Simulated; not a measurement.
**Run report: HfNH4Cl3O, molecular dynamics (part 1 of 4)**

- system: HfNH4Cl3O
- method: RHF/def2-SVP

It belongs to a series of runs on one base structure; here: dynamics from the highest image of the converged band.

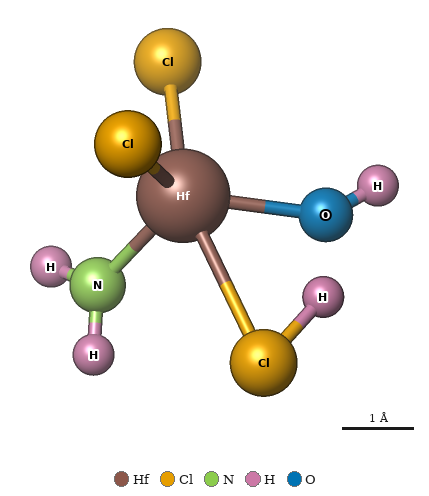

Fig. 1: The input geometry (ball-and-stick view, seen at a tilt). Sticks mark near contacts.

Summary:

```csv
quantity,value
outcome,finished
mean temperature over the second half,786 K
trajectory,"143 steps, 71.5 fs"
ensemble,nve
temperature in the input,100.0 K
time step,0.5 fs
potential energy (last step),−42378.4616 eV
mean-field energy (last step),−42378.4616 eV
largest force (length of the vector) (last step),4.897 eV/Å
hardware,"2 threads of Intel Xeon @ 2.50GHz (Skylake/Cascade Lake), 32 GiB of memory available, shared host"
wall time,9.5 min (CPU time 18 min)
peak memory,0.38 GiB
```

So short a trajectory is not equilibrated.

The input:
```yaml
crystal:
  periodic: [false, false, false]
  atoms:
    - { symbol: Hf, position_ang: [0.293846, -0.305267, -0.398591] }
    - { symbol: Cl, position_ang: [1.13753, 0.612163, 2.192846] }
    - { symbol: Cl, position_ang: [2.384156, 0.292714, -1.399713] }
    - { symbol: "N", position_ang: [-1.054856, 1.189874, -0.2733] }
    - { symbol: H, position_ang: [-1.794957, 1.353133, -0.935029] }
    - { symbol: H, position_ang: [-1.08829, 1.89673, 0.44085] }
    - { symbol: Cl, position_ang: [-0.76897, -1.671591, -2.036701] }
    - { symbol: O, position_ang: [0.341529, -1.687183, 1.136871] }
    - { symbol: H, position_ang: [0.126082, -2.594603, 1.29652] }
    - { symbol: H, position_ang: [0.76363, -0.76877, 2.018947] }
basis:
  gaussian: { orbitals: def2-SVP }
hamiltonian:
  xc: hf
md:
  timestep: 0.5
  n_steps: 143
  ensemble: nve
  temperature: 100.0
  initial_velocities: maxwell_boltzmann
  seed: 8022
```

Command:
```bash
dft run input.yaml --threads 2 --pin off --max-ram 3072MiB --backend cpu --events-out ev --progress --plain --runs-dir out
```

What the program printed:
```
Engine: dft, x86_64-unknown-linux-gnu
Functional definition: HF
  exchange = exact_x
  correlation = 0
1378 factors; integrals over basis functions are off by at most 2.1e-4 eV
mean field evaluation 1: about -42372.4192 eV, gradient 4.9e1 eV
mean field evaluation 2: about -42372.5450 eV, gradient 4.9e1 eV
mean field evaluation 4: about -42377.8387 eV, gradient 2.9e0 eV
mean field evaluation 8: about -42377.8899 eV, gradient 1.8e-1 eV
mean field -42377.89004626 eV, -1557.3587344346 hartree, gradient 8.1e-5 eV, S^2 0.000000; 0 other end points of the search recorded, 0 dependent functions left out
the calculation of the forces begins
reference -42377.89004626 eV, -1557.3587344346 hartree; 41, 41 occupied and 93, 93 virtual orbitals, 1378 factors
md step     0: t =     0.00 fs  T =   100.0 K  F+E_penalty+E_count = -42377.89004626 eV  E_kin = 0.103408 eV  conserved = -42377.78663826 eV  (39 SCF iters)
these checks for a lower state are left out or cut short: starts, cluster_reference, orbital_swaps, neighbouring_geometries, increment
1378 factors; integrals over basis functions are off by at most 2.1e-4 eV
mean field evaluation 16: about -42377.8859 eV, gradient 9.3e-1 eV
mean field -42377.88825696 eV, -1557.3586686789 hartree, gradient 8.2e-6 eV, S^2 0.000000; 0 other end points of the search recorded, 0 dependent functions left out
the calculation of the forces begins
reference -42377.88825696 eV, -1557.3586686789 hartree; 41, 41 occupied and 93, 93 virtual orbitals, 1378 factors
md step     1: t =     0.50 fs  T =    98.3 K  F+E_penalty+E_count = -42377.88825696 eV  E_kin = 0.101658 eV  conserved = -42377.78659944 eV  (42 SCF iters)
[... from here on the SCF iterations and repeated set-up lines of each step are left out, up to the last step ...]
md step     2: t =     1.00 fs  T =    93.8 K  F+E_penalty+E_count = -42377.88346585 eV  E_kin = 0.096999 eV  conserved = -42377.78646711 eV  (42 SCF iters)
md step     3: t =     1.50 fs  T =    88.5 K  F+E_penalty+E_count = -42377.87777588 eV  E_kin = 0.091469 eV  conserved = -42377.78630700 eV  (42 SCF iters)
md step     4: t =     2.00 fs  T =    84.6 K  F+E_penalty+E_count = -42377.87369540 eV  E_kin = 0.087492 eV  conserved = -42377.78620322 eV  (42 SCF iters)
md step     5: t =     2.50 fs  T =    83.8 K  F+E_penalty+E_count = -42377.87284562 eV  E_kin = 0.086636 eV  conserved = -42377.78620953 eV  (30 SCF iters)
md step     6: t =     3.00 fs  T =    85.9 K  F+E_penalty+E_count = -42377.87514039 eV  E_kin = 0.088824 eV  conserved = -42377.78631597 eV  (30 SCF iters)
md step     7: t =     3.50 fs  T =    89.4 K  F+E_penalty+E_count = -42377.87893439 eV  E_kin = 0.092478 eV  conserved = -42377.78645617 eV  (30 SCF iters)
md step     8: t =     4.00 fs  T =    92.3 K  F+E_penalty+E_count = -42377.88204145 eV  E_kin = 0.095494 eV  conserved = -42377.78654715 eV  (29 SCF iters)
md step     9: t =     4.50 fs  T =    93.3 K  F+E_penalty+E_count = -42377.88301655 eV  E_kin = 0.096482 eV  conserved = -42377.78653475 eV  (30 SCF iters)
md step    10: t =     5.00 fs  T =    92.4 K  F+E_penalty+E_count = -42377.88200242 eV  E_kin = 0.095583 eV  conserved = -42377.78641905 eV  (30 SCF iters)
md step    11: t =     5.50 fs  T =    91.4 K  F+E_penalty+E_count = -42377.88075130 eV  E_kin = 0.094503 eV  conserved = -42377.78624809 eV  (29 SCF iters)
md step    12: t =     6.00 fs  T =    92.6 K  F+E_penalty+E_count = -42377.88189574 eV  E_kin = 0.095805 eV  conserved = -42377.78609028 eV  (39 SCF iters)
md step    13: t =     6.50 fs  T =    98.5 K  F+E_penalty+E_count = -42377.88788716 eV  E_kin = 0.101884 eV  conserved = -42377.78600291 eV  (39 SCF iters)
md step    14: t =     7.00 fs  T =   110.4 K  F+E_penalty+E_count = -42377.90011714 eV  E_kin = 0.114112 eV  conserved = -42377.78600556 eV  (39 SCF iters)
md step    15: t =     7.50 fs  T =   128.2 K  F+E_penalty+E_count = -42377.91860729 eV  E_kin = 0.132529 eV  conserved = -42377.78607839 eV  (39 SCF iters)
md step    16: t =     8.00 fs  T =   151.0 K  F+E_penalty+E_count = -42377.94232518 eV  E_kin = 0.156146 eV  conserved = -42377.78617896 eV  (40 SCF iters)
md step    17: t =     8.50 fs  T =   177.5 K  F+E_penalty+E_count = -42377.96987127 eV  E_kin = 0.183599 eV  conserved = -42377.78627248 eV  (40 SCF iters)
md step    18: t =     9.00 fs  T =   206.7 K  F+E_penalty+E_count = -42378.00007038 eV  E_kin = 0.213704 eV  conserved = -42377.78636607 eV  (38 SCF iters)
md step    19: t =     9.50 fs  T =   237.3 K  F+E_penalty+E_count = -42378.03194518 eV  E_kin = 0.245408 eV  conserved = -42377.78653682 eV  (38 SCF iters)
md step    20: t =    10.00 fs  T =   267.6 K  F+E_penalty+E_count = -42378.06367529 eV  E_kin = 0.276745 eV  conserved = -42377.78693003 eV  (39 SCF iters)
md step    21: t =    10.50 fs  T =   293.0 K  F+E_penalty+E_count = -42378.09062949 eV  E_kin = 0.302944 eV  conserved = -42377.78768569 eV  (43 SCF iters)
md step    22: t =    11.00 fs  T =   304.6 K  F+E_penalty+E_count = -42378.10367332 eV  E_kin = 0.314931 eV  conserved = -42377.78874210 eV  (39 SCF iters)
md step    23: t =    11.50 fs  T =   291.2 K  F+E_penalty+E_count = -42378.09066660 eV  E_kin = 0.301106 eV  conserved = -42377.78956021 eV  (38 SCF iters)
md step    24: t =    12.00 fs  T =   247.2 K  F+E_penalty+E_count = -42378.04476515 eV  E_kin = 0.255640 eV  conserved = -42377.78912541 eV  (39 SCF iters)
md step    25: t =    12.50 fs  T =   185.2 K  F+E_penalty+E_count = -42377.97836755 eV  E_kin = 0.191493 eV  conserved = -42377.78687490 eV  (39 SCF iters)
md step    26: t =    13.00 fs  T =   139.7 K  F+E_penalty+E_count = -42377.92867727 eV  E_kin = 0.144476 eV  conserved = -42377.78420108 eV  (40 SCF iters)
md step    27: t =    13.50 fs  T =   147.0 K  F+E_penalty+E_count = -42377.93579402 eV  E_kin = 0.151969 eV  conserved = -42377.78382492 eV  (41 SCF iters)
md step    28: t =    14.00 fs  T =   211.5 K  F+E_penalty+E_count = -42378.00497871 eV  E_kin = 0.218666 eV  conserved = -42377.78631319 eV  (41 SCF iters)
md step    29: t =    14.50 fs  T =   299.8 K  F+E_penalty+E_count = -42378.09922422 eV  E_kin = 0.310000 eV  conserved = -42377.78922384 eV  (39 SCF iters)
md step    30: t =    15.00 fs  T =   369.8 K  F+E_penalty+E_count = -42378.17289889 eV  E_kin = 0.382452 eV  conserved = -42377.79044651 eV  (40 SCF iters)
md step    31: t =    15.50 fs  T =   399.5 K  F+E_penalty+E_count = -42378.20307837 eV  E_kin = 0.413090 eV  conserved = -42377.78998795 eV  (39 SCF iters)
md step    32: t =    16.00 fs  T =   390.0 K  F+E_penalty+E_count = -42378.19213047 eV  E_kin = 0.403304 eV  conserved = -42377.78882649 eV  (40 SCF iters)
md step    33: t =    16.50 fs  T =   354.9 K  F+E_penalty+E_count = -42378.15471650 eV  E_kin = 0.367023 eV  conserved = -42377.78769362 eV  (39 SCF iters)
md step    34: t =    17.00 fs  T =   309.4 K  F+E_penalty+E_count = -42378.10674892 eV  E_kin = 0.319909 eV  conserved = -42377.78683968 eV  (40 SCF iters)
md step    35: t =    17.50 fs  T =   265.7 K  F+E_penalty+E_count = -42378.06096392 eV  E_kin = 0.274721 eV  conserved = -42377.78624317 eV  (39 SCF iters)
md step    36: t =    18.00 fs  T =   232.9 K  F+E_penalty+E_count = -42378.02667103 eV  E_kin = 0.240857 eV  conserved = -42377.78581406 eV  (41 SCF iters)
md step    37: t =    18.50 fs  T =   217.8 K  F+E_penalty+E_count = -42378.01075125 eV  E_kin = 0.225254 eV  conserved = -42377.78549737 eV  (41 SCF iters)
md step    38: t =    19.00 fs  T =   225.3 K  F+E_penalty+E_count = -42378.01828472 eV  E_kin = 0.232977 eV  conserved = -42377.78530733 eV  (41 SCF iters)
md step    39: t =    19.50 fs  T =   258.1 K  F+E_penalty+E_count = -42378.05223542 eV  E_kin = 0.266912 eV  conserved = -42377.78532331 eV  (41 SCF iters)
md step    40: t =    20.00 fs  T =   315.8 K  F+E_penalty+E_count = -42378.11223269 eV  E_kin = 0.326563 eV  conserved = -42377.78566995 eV  (40 SCF iters)
md step    41: t =    20.50 fs  T =   392.9 K  F+E_penalty+E_count = -42378.19277285 eV  E_kin = 0.406277 eV  conserved = -42377.78649613 eV  (39 SCF iters)
md step    42: t =    21.00 fs  T =   477.0 K  F+E_penalty+E_count = -42378.28122410 eV  E_kin = 0.493284 eV  conserved = -42377.78793976 eV  (38 SCF iters)
md step    43: t =    21.50 fs  T =   547.7 K  F+E_penalty+E_count = -42378.35634203 eV  E_kin = 0.566358 eV  conserved = -42377.78998436 eV  (43 SCF iters)
md step    44: t =    22.00 fs  T =   577.9 K  F+E_penalty+E_count = -42378.38968322 eV  E_kin = 0.597610 eV  conserved = -42377.79207281 eV  (38 SCF iters)
md step    45: t =    22.50 fs  T =   544.3 K  F+E_penalty+E_count = -42378.35551529 eV  E_kin = 0.562867 eV  conserved = -42377.79264808 eV  (38 SCF iters)
md step    46: t =    23.00 fs  T =   449.2 K  F+E_penalty+E_count = -42378.25428970 eV  E_kin = 0.464495 eV  conserved = -42377.78979464 eV  (38 SCF iters)
md step    47: t =    23.50 fs  T =   341.1 K  F+E_penalty+E_count = -42378.13702024 eV  E_kin = 0.352712 eV  conserved = -42377.78430775 eV  (40 SCF iters)
md step    48: t =    24.00 fs  T =   296.1 K  F+E_penalty+E_count = -42378.08763487 eV  E_kin = 0.306163 eV  conserved = -42377.78147181 eV  (40 SCF iters)
md step    49: t =    24.50 fs  T =   350.7 K  F+E_penalty+E_count = -42378.14742230 eV  E_kin = 0.362699 eV  conserved = -42377.78472281 eV  (40 SCF iters)
md step    50: t =    25.00 fs  T =   463.2 K  F+E_penalty+E_count = -42378.26904848 eV  E_kin = 0.478943 eV  conserved = -42377.79010596 eV  (40 SCF iters)
md step    51: t =    25.50 fs  T =   558.0 K  F+E_penalty+E_count = -42378.36963787 eV  E_kin = 0.576980 eV  conserved = -42377.79265756 eV  (39 SCF iters)
md step    52: t =    26.00 fs  T =   590.7 K  F+E_penalty+E_count = -42378.40274370 eV  E_kin = 0.610781 eV  conserved = -42377.79196306 eV  (38 SCF iters)
md step    53: t =    26.50 fs  T =   561.6 K  F+E_penalty+E_count = -42378.37066560 eV  E_kin = 0.580752 eV  conserved = -42377.78991403 eV  (39 SCF iters)
md step    54: t =    27.00 fs  T =   495.1 K  F+E_penalty+E_count = -42378.29983615 eV  E_kin = 0.511941 eV  conserved = -42377.78789544 eV  (40 SCF iters)
md step    55: t =    27.50 fs  T =   418.9 K  F+E_penalty+E_count = -42378.21949552 eV  E_kin = 0.433137 eV  conserved = -42377.78635826 eV  (39 SCF iters)
md step    56: t =    28.00 fs  T =   355.8 K  F+E_penalty+E_count = -42378.15322509 eV  E_kin = 0.367912 eV  conserved = -42377.78531324 eV  (40 SCF iters)
md step    57: t =    28.50 fs  T =   321.9 K  F+E_penalty+E_count = -42378.11756994 eV  E_kin = 0.332869 eV  conserved = -42377.78470102 eV  (41 SCF iters)
md step    58: t =    29.00 fs  T =   326.7 K  F+E_penalty+E_count = -42378.12231738 eV  E_kin = 0.337796 eV  conserved = -42377.78452102 eV  (40 SCF iters)
md step    59: t =    29.50 fs  T =   372.7 K  F+E_penalty+E_count = -42378.17026495 eV  E_kin = 0.385410 eV  conserved = -42377.78485454 eV  (40 SCF iters)
md step    60: t =    30.00 fs  T =   454.6 K  F+E_penalty+E_count = -42378.25598017 eV  E_kin = 0.470104 eV  conserved = -42377.78587596 eV  (39 SCF iters)
md step    61: t =    30.50 fs  T =   556.7 K  F+E_penalty+E_count = -42378.36345036 eV  E_kin = 0.575631 eV  conserved = -42377.78781912 eV  (37 SCF iters)
md step    62: t =    31.00 fs  T =   650.5 K  F+E_penalty+E_count = -42378.46341379 eV  E_kin = 0.672682 eV  conserved = -42377.79073215 eV  (38 SCF iters)
md step    63: t =    31.50 fs  T =   697.0 K  F+E_penalty+E_count = -42378.51451199 eV  E_kin = 0.720723 eV  conserved = -42377.79378922 eV  (37 SCF iters)
md step    64: t =    32.00 fs  T =   661.3 K  F+E_penalty+E_count = -42378.47833349 eV  E_kin = 0.683864 eV  conserved = -42377.79446994 eV  (37 SCF iters)
md step    65: t =    32.50 fs  T =   548.7 K  F+E_penalty+E_count = -42378.35726335 eV  E_kin = 0.567417 eV  conserved = -42377.78984677 eV  (38 SCF iters)
md step    66: t =    33.00 fs  T =   433.2 K  F+E_penalty+E_count = -42378.23023035 eV  E_kin = 0.447984 eV  conserved = -42377.78224638 eV  (42 SCF iters)
md step    67: t =    33.50 fs  T =   415.1 K  F+E_penalty+E_count = -42378.20984440 eV  E_kin = 0.429227 eV  conserved = -42377.78061786 eV  (40 SCF iters)
md step    68: t =    34.00 fs  T =   514.3 K  F+E_penalty+E_count = -42378.31916080 eV  E_kin = 0.531866 eV  conserved = -42377.78729488 eV  (39 SCF iters)
md step    69: t =    34.50 fs  T =   645.6 K  F+E_penalty+E_count = -42378.46136653 eV  E_kin = 0.667602 eV  conserved = -42377.79376419 eV  (38 SCF iters)
md step    70: t =    35.00 fs  T =   714.8 K  F+E_penalty+E_count = -42378.53387147 eV  E_kin = 0.739128 eV  conserved = -42377.79474374 eV  (38 SCF iters)
md step    71: t =    35.50 fs  T =   694.2 K  F+E_penalty+E_count = -42378.50994849 eV  E_kin = 0.717894 eV  conserved = -42377.79205486 eV  (38 SCF iters)
md step    72: t =    36.00 fs  T =   612.1 K  F+E_penalty+E_count = -42378.42170701 eV  E_kin = 0.632965 eV  conserved = -42377.78874239 eV  (38 SCF iters)
md step    73: t =    36.50 fs  T =   513.2 K  F+E_penalty+E_count = -42378.31683470 eV  E_kin = 0.530685 eV  conserved = -42377.78615009 eV  (39 SCF iters)
md step    74: t =    37.00 fs  T =   435.5 K  F+E_penalty+E_count = -42378.23495066 eV  E_kin = 0.450382 eV  conserved = -42377.78456909 eV  (38 SCF iters)
md step    75: t =    37.50 fs  T =   403.5 K  F+E_penalty+E_count = -42378.20108939 eV  E_kin = 0.417213 eV  conserved = -42377.78387684 eV  (40 SCF iters)
md step    76: t =    38.00 fs  T =   427.3 K  F+E_penalty+E_count = -42378.22592954 eV  E_kin = 0.441847 eV  conserved = -42377.78408300 eV  (40 SCF iters)
md step    77: t =    38.50 fs  T =   503.7 K  F+E_penalty+E_count = -42378.30605654 eV  E_kin = 0.520840 eV  conserved = -42377.78521627 eV  (40 SCF iters)
md step    78: t =    39.00 fs  T =   614.9 K  F+E_penalty+E_count = -42378.42330795 eV  E_kin = 0.635885 eV  conserved = -42377.78742279 eV  (39 SCF iters)
md step    79: t =    39.50 fs  T =   727.9 K  F+E_penalty+E_count = -42378.54341314 eV  E_kin = 0.752721 eV  conserved = -42377.79069181 eV  (38 SCF iters)
md step    80: t =    40.00 fs  T =   796.9 K  F+E_penalty+E_count = -42378.61820559 eV  E_kin = 0.824016 eV  conserved = -42377.79418968 eV  (37 SCF iters)
md step    81: t =    40.50 fs  T =   779.4 K  F+E_penalty+E_count = -42378.60131155 eV  E_kin = 0.805957 eV  conserved = -42377.79535468 eV  (37 SCF iters)
md step    82: t =    41.00 fs  T =   673.7 K  F+E_penalty+E_count = -42378.48761467 eV  E_kin = 0.696708 eV  conserved = -42377.79090633 eV  (37 SCF iters)
md step    83: t =    41.50 fs  T =   553.2 K  F+E_penalty+E_count = -42378.35468775 eV  E_kin = 0.572021 eV  conserved = -42377.78266719 eV  (38 SCF iters)
md step    84: t =    42.00 fs  T =   527.4 K  F+E_penalty+E_count = -42378.32550873 eV  E_kin = 0.545365 eV  conserved = -42377.78014343 eV  (39 SCF iters)
md step    85: t =    42.50 fs  T =   627.8 K  F+E_penalty+E_count = -42378.43603200 eV  E_kin = 0.649204 eV  conserved = -42377.78682804 eV  (38 SCF iters)
md step    86: t =    43.00 fs  T =   769.5 K  F+E_penalty+E_count = -42378.58955805 eV  E_kin = 0.795706 eV  conserved = -42377.79385172 eV  (38 SCF iters)
md step    87: t =    43.50 fs  T =   850.9 K  F+E_penalty+E_count = -42378.67502526 eV  E_kin = 0.879928 eV  conserved = -42377.79509731 eV  (38 SCF iters)
md step    88: t =    44.00 fs  T =   839.4 K  F+E_penalty+E_count = -42378.66042714 eV  E_kin = 0.868050 eV  conserved = -42377.79237760 eV  (43 SCF iters)
md step    89: t =    44.50 fs  T =   762.2 K  F+E_penalty+E_count = -42378.57710858 eV  E_kin = 0.788131 eV  conserved = -42377.78897784 eV  (38 SCF iters)
md step    90: t =    45.00 fs  T =   664.0 K  F+E_penalty+E_count = -42378.47305088 eV  E_kin = 0.686657 eV  conserved = -42377.78639432 eV  (40 SCF iters)
md step    91: t =    45.50 fs  T =   582.9 K  F+E_penalty+E_count = -42378.38754490 eV  E_kin = 0.602726 eV  conserved = -42377.78481921 eV  (40 SCF iters)
```
